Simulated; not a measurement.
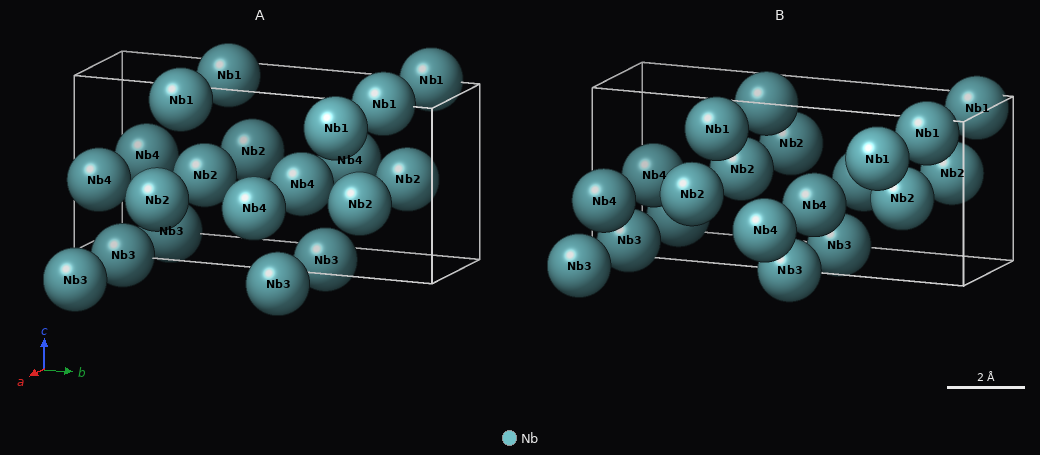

Two geometries of solid Nb (built on the black phosphorus_64 type) (coarse preliminary run), drawn at one scale. One is the start of a relaxation, the other its converged end. Style: spheres-only. Shown: the conventional cell (2 times the calculation's cell), repeated 2 × 1 × 1 with one cell outlined, slightly off an axis. Lengths and directions refer to the drawn axes.

Computed with DFT PBE, scalar-relativistic, plane waves, PAW. Set-up: plane-wave cutoff 420 eV; k-point mesh 6 × 6 × 4; occupations gaussian; smearing width 0.1 eV; no spin polarisation; cell and atoms relaxed; force threshold 0.04 eV/Å; at most 70 steps.

Q: Which geometry has the lower energy?

A: Structure A is the relaxed one. Case: black phosphorus type (Cmce, No. 64). After 6 accepted moves (7 points after the start) the energy has fallen by 2645 meV per atom. The largest force component goes from 6.1 to 0.0035 eV/Å. Pressure: 42.39 GPa at the start and 0.00 GPa at the end. At 1 point the geometry stayed and the basis and grid were re-selected for the new cell (energy shift of less than 0.05 meV per atom at most each time). The largest moves relative to the cell, 0.57 Å, are those of Nb1, Nb2, Nb3 and Nb4. Nb3 goes along [0 1 −2]. Cell: a 3.314 → 3.185 Å (−3.9 %), b 10.512 → 10.132 Å (−3.6 %), c 4.385 → 4.684 Å (+6.8 %). Volume −1.0 %. Among the contacts that change: Nb1–Nb3 3.685 → 2.814 Å, Nb1–Nb2 2.171 → 2.832 Å, Nb1–Nb2 (another image) 3.411 → 2.832 Å, Nb1–Nb3 (another image) 2.206 → 2.746 Å. New bonds form: Nb1–Nb2 (3.41 → 2.83 Å), Nb1–Nb3 (3.69 → 2.81 Å), Nb2–Nb4 (3.69 → 2.81 Å), Nb3–Nb4 (3.41 → 2.83 Å). Among the angles between lasting bonds that change: Nb2–Nb1–Nb2 99.5° → 68.4°, Nb2–Nb1–Nb3 103.4° → 90.0°. The space group (tolerance 0.01 Å) goes from Cmce (No. 64) to Fmmm (No. 69). The run took about 21 core-seconds on a shared host.
